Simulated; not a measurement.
## Single-point calculation of Cu₂Hg

- system: Cu₂Hg (P6/mmm, 3 atoms in the cell)
- method: DFT PBE, scalar-relativistic, plane waves, PAW, no spin polarisation

The structure was built on a prototype by a generator; it need not be a known phase. It belongs to a series of runs on one base structure; here: AlB2 type (P6/mmm, No. 191).

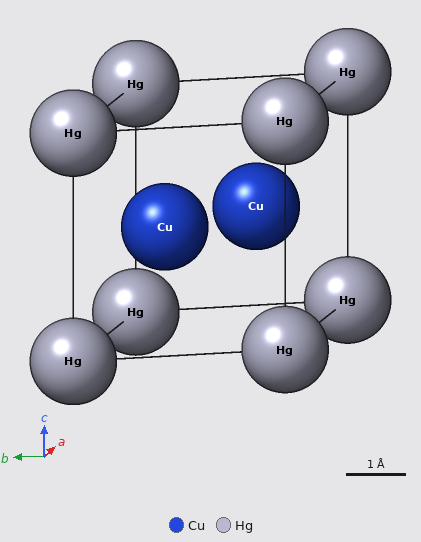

Figure 1. The input geometry (spheres-only view of the cell of the calculation, seen at an oblique angle).

## Input file
```yaml
crystal:
  lattice:
    - [3.7028245986, 0.0, 0.0]
    - [-1.8514122993, 3.2067401682, 0.0]
    - [0.0, 0.0, 3.9980664271]
  atoms:
    - { symbol: Cu, position: [0.3333333333, 0.6666666667, 0.5] }
    - { symbol: Cu, position: [0.6666666667, 0.3333333333, 0.5] }
    - { symbol: Hg, position: [0.0, 0.0, 0.0] }
basis:
  ecutwfc: 420
kpoints:
  mp_grid: { grid: [6, 6, 4] }
hamiltonian:
  xc: pbe
scf:
  occupations: { method: gaussian, width: 0.1 }
  lower_state_search: "off"
output:
  forces: true
  stress: true
  eigenvalues: true
```

Launched with:
```bash
dft run input.yaml --threads 1 --pin off --max-ram 2560MiB --backend cpu --events-out ev --progress --plain --runs-dir out
```

## The program's output
```
Engine: dft, x86_64-unknown-linux-gnu
Pseudopotentials: kind: paw
Pseudopotential: Cu, paw, valence charge 19, recommended cutoff 420 eV (normal), Cu.paw
Pseudopotential: Hg, paw, valence charge 20, recommended cutoff 420 eV (normal), Hg.paw
Functional definition: PBE
  parameter kappa = 0.804
  parameter beta = 0.06672455060314922
  exchange = pbe_x(kappa = kappa, mu = beta*pi^2/3)
  correlation = pbe_c(beta = beta)
Crystal: 3 atoms, lattice volume = 47.473 Å³
Basis set: ecut = 420 eV, 925 PW (Γ), exchange–correlation on 50×50×54 points (8 copies of the dense FFT grid, shifted against one another)
Bands: 35, of which v1, the nominal top of the filled ones, is band 29 counted from 1 (28 counted from 0)
Symmetry: 24 space group operations
Space group: P6/mmm (ITA 191), of the structure as read, at distance tolerance 3.6e-5 Å
k-points: 21 of 144
Non-local potential: Cu, projectors of the file, l = 0: 3, l = 1: 2, l = 2: 3, l = 3: 1
Non-local potential: Hg, projectors of the file, l = 0: 3, l = 1: 2, l = 2: 2, l = 3: 1
PAW form: soft (Blöchl's): semilocal exchange-correlation on the pseudo side does not see the compensation charge
PAW one-centre angular grid: Cu, 590 points (default); XC on 64 Gauss nodes
PAW one-centre angular grid: Hg, 590 points (default); XC on 64 Gauss nodes
Initial density: superposition of atomic densities (neutral atoms: chi_scale 0, normalization atom), corrected by the library's trained network
Initial wavefunctions: pseudopotential atomic-orbital guess
Functional: x = pbe(κ = 0.804, μ = 0.2195149727645171), c = pbe(β = 0.06672455060314922)
SCF iter   1: F=—  HF=-27062.018655 eV  |F-HF|=—  |Δ(HF+E_count)|=         —  Δρ=4.41e-3  dr2=4.82e-3  ethr=1.77e-3  ⟨swp⟩=5.9  Hψ=2564  notcnv=0  defer=2
preconditioner: auto → Kerker (q_TF=auto, 2.821 Å⁻¹)  [metal: Δε(μ)=0.089 eV  Ē_g=10.496 eV  σ=0.100 eV  W_gap=0.42  n_scr=20 (ndim 8)  ℏωp=31.4 eV  f_vac=0.000  D(μ)=1.49/eV (n_scr^D=8)]
SCF iter   2: F=—  HF=-27062.017303 eV  |F-HF|=—  |Δ(HF+E_count)|=   1.35e-3  Δρ=2.37e-3  dr2=2.20e-3  ethr=8.31e-6  ⟨swp⟩=2.0  Hψ=1309  notcnv=0  defer=2
SCF iter   3: F=—  HF=-27062.016661 eV  |F-HF|=—  |Δ(HF+E_count)|=   6.42e-4  Δρ=1.00e-3  dr2=5.26e-4  ethr=3.80e-6  ⟨swp⟩=2.1  Hψ=858  notcnv=0  defer=2
SCF iter   4: F=—  HF=-27062.016556 eV  |F-HF|=—  |Δ(HF+E_count)|=   1.05e-4  Δρ=5.44e-4  dr2=2.27e-4  ethr=9.07e-7  ⟨swp⟩=2.0  Hψ=950  notcnv=0  defer=2
SCF iter   5: F=—  HF=-27062.016496 eV  |F-HF|=—  |Δ(HF+E_count)|=   6.00e-5  Δρ=1.66e-4  dr2=1.74e-5  ethr=3.92e-7  ⟨swp⟩=2.0  Hψ=883  notcnv=0  defer=2
SCF iter   6: F=—  HF=-27062.016454 eV  |F-HF|=—  |Δ(HF+E_count)|=   4.12e-5  Δρ=5.64e-5  dr2=2.03e-6  ethr=3.01e-8  ⟨swp⟩=2.0  Hψ=898  notcnv=0  defer=2
SCF iter   7: F=—  HF=-27062.016454 eV  |F-HF|=—  |Δ(HF+E_count)|=   1.17e-8  Δρ=1.90e-5  dr2=1.66e-7  ethr=3.51e-9  ⟨swp⟩=2.0  Hψ=1052  notcnv=0  defer=2
SCF iter   8: F=-27062.016454 eV  HF=-27062.016454 eV  |F-HF|=2.71e-8  |Δ(HF+E_count)|=   1.17e-8  Δρ=6.80e-6  dr2=3.13e-8  ethr=1.72e-10  ⟨swp⟩=6.9  Hψ=2818  notcnv=0
SCF 1 converged in 8 iterations: F = -27062.016454 eV  dr2 = 3.13e-8
  greatest PAW one-centre occupation: 1.000 electrons in one spin orbital (limit 2), on the Hg atom at site 2 (counted from 0), in its partial waves of l = 0
SCF converged after 8 iterations
Free energy (F): -27062.016454 eV
Harris-Foulkes:  -27062.016454 eV  (|F-HF|=2.71e-8)
Internal energy: -27062.008221 eV  (E = F + TS)
E sigma→0 (E₀):  -27062.012338 eV
Entropy (-TS):   -0.008233 eV (-2.744 meV/atom)
Fermi energy:    15.986267 eV
--- Per-component energies (eV) ---
  E_band       = -1133.522228
  E_kinetic    = 1206.511445
  E_local      = -11690.594976  (includes V_loc(G=0)·N_el)
  E_nonlocal   = 859.359131
  E_hartree    = 5170.070320
  E_xc         = -399.809014
  E_vxc        = -493.864550  (∫ρ·V_xc dr)
  E_paw        = -13275.545562  (= ΣΔE_a)
  E_vpaw       = -1355.067014  (= ΣTr[D̂ρ^β])
  E_aug_tail   = 0.001495  (compensation charges beyond the density's cutoff)
  E_ewald      = -8932.001059
  E_smearing   = -0.008233  (= −TS)
  E_closure    = 0.000000  (closes the sum)
  Σ components = -27062.016454   (vs F -27062.016454, Δ=0.00e0)
--- Forces (eV/Å), atoms counted from 1 ---
  atom   1  Cu    -0.00000000    -0.00000000    -0.00000000
  atom   2  Cu    -0.00000000     0.00000000     0.00000000
  atom   3  Hg    -0.00000000     0.00000000     0.00000000
  max |Σ_I F_I| component: 6.48e-17 eV/Å
--- Stress (GPa, compression-positive) ---
       21.434788       0.000000       0.000000
        0.000000      21.434788       0.000000
        0.000000       0.000000      -2.495111
  P = ⅓ Tr σ = 13.4582 GPa (134.582 kbar)
--- Band table (eV; the first three rows and the last of 21) ---
  k-point 0: bands = ["-99.2297", "-96.9376", "-96.8607", "-54.5117", "-54.5117", "-54.2517", "-54.2517", "-54.1391", "-54.0798", "-47.6754", "-47.6516", "-47.6516", "6.4464", "8.3483", "8.7701", "8.7701", "8.9326", "8.9326", "12.0189", "12.3368", "12.3368", "12.3430", "12.3430", "12.3772", "12.3772", "13.6731", "13.8616", "13.8616", "16.3422", "19.5371", "23.2635", "23.2635", "23.3797", "23.3797", "25.0821"]
  k-point 1: bands = ["-99.2297", "-96.9375", "-96.8607", "-54.5117", "-54.5117", "-54.2516", "-54.2516", "-54.1392", "-54.0798", "-47.6758", "-47.6516", "-47.6516", "7.1191", "8.4619", "8.7246", "8.7246", "8.8197", "8.8197", "11.5628", "12.3127", "12.3127", "12.4667", "12.4667", "12.5843", "12.5843", "13.6345", "13.7505", "13.7569", "13.7569", "23.3173", "23.3173", "23.4492", "23.9807", "23.9807", "25.1398"]
  k-point 2: bands = ["-99.2297", "-96.9375", "-96.8607", "-54.5116", "-54.5116", "-54.2516", "-54.2516", "-54.1392", "-54.0799", "-47.6763", "-47.6516", "-47.6516", "8.3946", "8.6809", "8.6809", "8.7155", "8.7155", "8.7955", "9.7612", "12.3104", "12.3104", "12.5682", "12.5682", "12.6795", "12.8206", "12.8206", "13.6143", "13.6143", "13.8302", "23.2504", "23.2504", "25.2180", "25.2698", "25.2698", "25.8360"]
  k-point 20: bands = ["-99.2297", "-96.8991", "-96.8991", "-54.5411", "-54.3822", "-54.3822", "-54.2225", "-54.1095", "-54.1095", "-47.6758", "-47.6540", "-47.6540", "8.2916", "8.2916", "8.9149", "8.9149", "9.1684", "10.8001", "10.8029", "11.8872", "11.8872", "12.3868", "12.3868", "13.4858", "13.4858", "14.0193", "14.5877", "14.6429", "15.3954", "16.4121", "16.4121", "17.1433", "17.1433", "29.5624", "30.6593"]
```

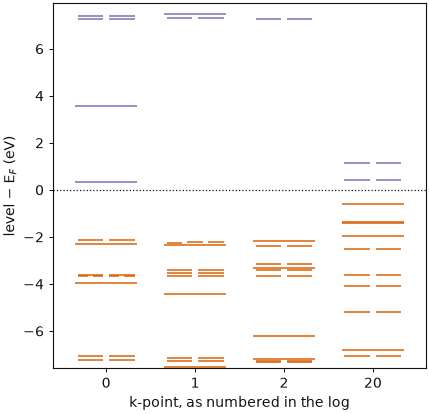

Figure 2. Kohn–Sham levels near the Fermi level (dotted) at the few k-points that the log prints; levels within 0.02 eV of each other stand side by side. The system is metallic on the full mesh.

## Key numbers

- outcome: converged
- space group (tolerance 0.01 Å): P6/mmm (191)
- electrons treated: 58
- free energy: −27062.0165 eV
- Fermi energy: 15.986 eV
- gap on the k-point mesh: none (metallic)
- pressure: 13.46 GPa
- largest force (length of the vector): under 0.001 eV/Å
- hardware: 1 thread of Intel Xeon @ 2.50GHz (Skylake/Cascade Lake), 192 GiB of memory available, shared host
- wall time: 3.5 s
- peak memory: 0.39 GiB

## Notes

Spin–orbit coupling is left out, which matters for Hg.
